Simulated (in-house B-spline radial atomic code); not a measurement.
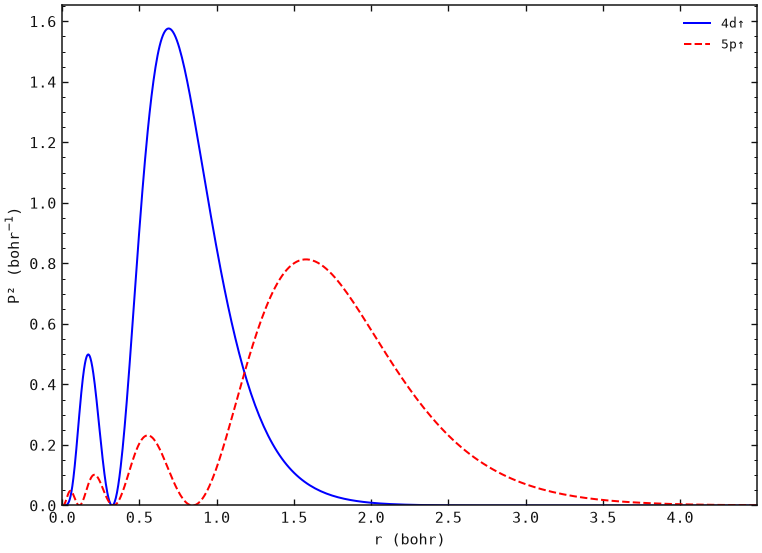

System: the barium ion Ba⁴⁺, configuration [Kr] 4d9 5s2 5p5 (high spin). Method: scalar-relativistic (spin-free one-electron X2C) PBE, spin-polarised, spherical fractional occupations, Fermi nucleus, basis-set limit; computed with an in-house B-spline radial code. Radial functions and radii carry no picture-change correction.

The plot shows the radial probability densities P² of 4d up and 5p up.

### Read the plot.

4d up: outer maximum at 0.690 bohr, ⟨r⟩ = 0.785 bohr, 1 node, eigenvalue −137.9 eV; 5p up: outer maximum at 1.58 bohr, ⟨r⟩ = 1.73 bohr, 3 nodes, eigenvalue −56.7 eV.

The run behind this took 0.27 s (wall time) on one thread (processor not recorded).
